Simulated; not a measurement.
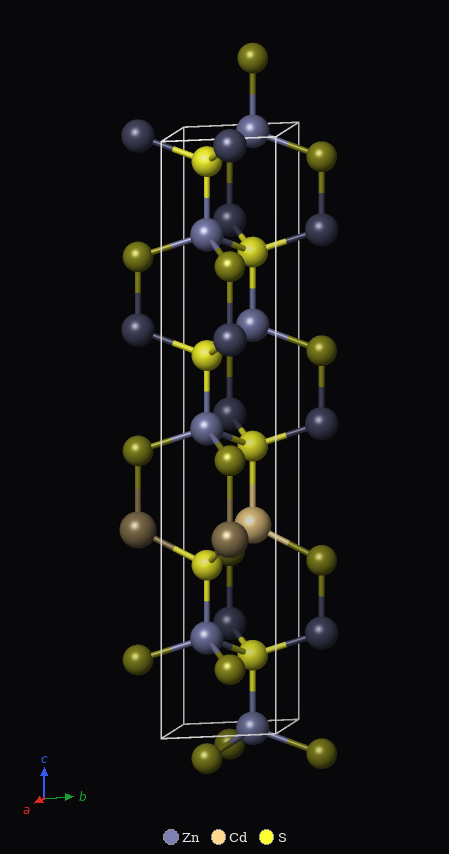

Structure drawing (ball-and-stick), viewed slightly off an axis. The outline marks the conventional unit cell. Neighbours across the faces are drawn wherever a bond reaches them, in fainter colours.

Zn₅CdS₆, space group P3m1 (No. 156), a = 3.894 Å, b = 3.894 Å, c = 19.277 Å, α = 90.00°, β = 90.00°, γ = 120.00°. Starting structure: a structure type filled with these elements by a generator (whether the compound takes this form wasn't checked). Earlier steps of the study, as a rule a relaxation of our own, may have changed the cell and positions, so they can lie some per cent off the listed ones. The program was used for an electronic-structure calculation on it.

This one geometry was computed with an electronic-structure code (DFT, plane waves, PAW) at three levels of theory: r2SCAN, PBE and LDA.

Question: Which level gives the highest pressure at this volume, and what does that say about its equilibrium volume?

Answer: Highest: PBE (0.0 GPa), which points to the largest equilibrium volume. Lowest, with the smallest volume: LDA (-5.7 GPa). Levels within 0.5 GPa of each other can't be told apart.

Question: How does the band gap change with the level of theory?

Answer: LDA: a gap of 1.33 eV, direct; PBE: a gap of 1.58 eV, direct; r2SCAN: a gap of 2.09 eV, direct.

Question: Collect the results in a table.

Answer:
| level | cutoff (eV) | k-mesh of the run's cell | gap (eV) | pressure (GPa) |
| --- | --- | --- | --- | --- |
| r2SCAN | 500 | 12×12×2 | 2.09 | -2.0 |
| PBE | 420 | 12×12×2 | 1.58 | 0.0 |
| LDA | 420 | 12×12×2 | 1.33 | -5.7 |

Gaps are taken on the k-mesh, the band path or extra points of each run.

Wall-clock times with 12 atoms in the input: LDA single point, 1.7 min; PBE single point, 1.8 min; r2SCAN single point, 2.6 min. They ran on 4 threads of Intel Xeon at 2.7 GHz. Launch command: `dft run input.yaml --threads 4 --pin off --max-ram 8192MiB --backend cpu --events-out ev --progress --plain --runs-dir out`. The times give a sense of scale, and aren't a controlled comparison. The hosts were shared with other jobs. The program was a development build.
